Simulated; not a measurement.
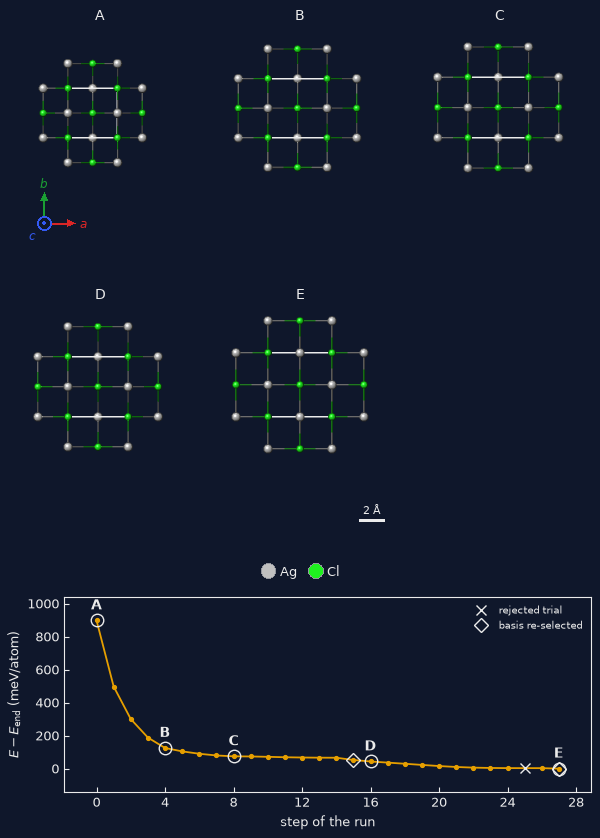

Frames of a relaxation of solid AgCl (built on the litharge_129 type) (coarse preliminary run), marked on the history of the run. The picture is a ball-and-stick view of the cell of the calculation, seen along the c axis.

Case: litharge type (P4/nmm, No. 129).

Method: DFT PBE, scalar-relativistic, plane waves, PAW. Set-up: plane-wave cutoff 420 eV; k-point mesh 4 × 4 × 4; occupations gaussian; smearing width 0.1 eV; no spin polarisation; cell and atoms relaxed; force threshold 0.04 eV/Å; at most 70 steps.

**What happens along the run?**

The largest moves relative to the cell, 0.89 Å, are those of Ag atoms. Cl stays in place. The volume changes by +26.5 %, with a = b 4.100 → 5.296 Å (+29.2 %), c 5.181 → 3.928 Å (−24.2 %). Among the contacts that change: Ag–Cl 2.385 → 2.648 Å. Among the angles between lasting bonds that change: Cl–Ag–Cl 118.6° → 178.4°, Ag–Cl–Ag 118.6° → 178.4°, Ag–Cl–Ag 105.1° → 90.0°. The space group stays P4/nmm (No. 129). The energy falls by 898 meV per atom in 24 accepted moves (27 points after the start). The largest force component goes from 2.8 to 0.0027 eV/Å. The pressure goes from 26.08 to 0.26 GPa. The line search rejected the trial step at point 25 of the run. At 2 points the geometry stayed and the basis and grid were re-selected for the new cell (energy shift of 13.8 meV per atom at most each time). From step 0 to 4: Ag atoms move most (0.09 Å), volume +33.3 %, energy −773 meV per atom. From step 4 to 8: Ag atoms move most (0.05 Å), volume −17.2 %, energy −50.7 meV per atom. From step 8 to 16: Ag atoms move most (0.42 Å), volume −10.2 %, energy −31.2 meV per atom. From step 16 to 27: Ag atoms move most (1.23 Å), volume +27.6 %, energy −43.2 meV per atom.

```
step  E − E(0), meV/atom  largest force component, eV/Å  pressure, GPa  volume, Å³/atom                      note
   0                0.00                         2.8478          26.08           21.779                          
   1             -400.43                         1.0541          13.10           23.954                          
   2             -597.53                         0.2339           6.43           25.964                          
   3             -709.71                         0.1602           2.60           27.705                          
   4             -772.72                         0.2903          -0.45           29.035                          
   5             -793.30                         0.2382          -1.69           28.620                          
   6             -807.80                         0.1240          -1.22           27.167                          
   7             -818.10                         0.0066          -0.27           25.509                          
   8             -823.40                         0.0487          -0.05           24.036                          
   9             -824.17                         0.0737           0.18           23.124                          
  10             -826.31                         0.0605           0.20           22.908                          
  11             -828.91                         0.0080          -0.38           22.515                          
  12             -830.52                         0.0450           0.52           21.443                          
  13             -831.55                         0.0156           0.16           21.170                          
  14             -831.81                         0.0059           0.12           20.758                          
  15             -845.61                         0.0055           1.37           20.758  same geometry, new basis
  16             -854.61                         0.0597           0.54           21.586                          
  17             -861.39                         0.0939           0.16           22.494                          
  18             -868.32                         0.0903           0.25           23.139                          
  19             -875.34                         0.0860           0.21           23.932                          
  20             -882.18                         0.0787           0.12           24.958                          
  21             -887.86                         0.0625           0.06           25.976                          
  22             -891.79                         0.0437          -0.06           26.957                          
  23             -893.85                         0.0242          -0.16           27.532                          
  24             -894.74                         0.0043           0.24           27.401                          
  25             -894.20                         0.0075          -0.52           27.932                  rejected
  26             -894.97                         0.0026           0.02           27.546                          
  27             -897.86                         0.0027           0.26           27.546  same geometry, new basis
```

The PBE cell relaxation behind this (4 atoms in its input) took 32 s (wall time) on one thread of AMD EPYC 9R45 (Zen 5), with a peak memory of 0.45 GiB. The command was `dft run input.yaml --threads 1 --pin off --max-ram 2560MiB --backend cpu --events-out ev --progress --plain --runs-dir out`. The host was shared, and the program was a development build.
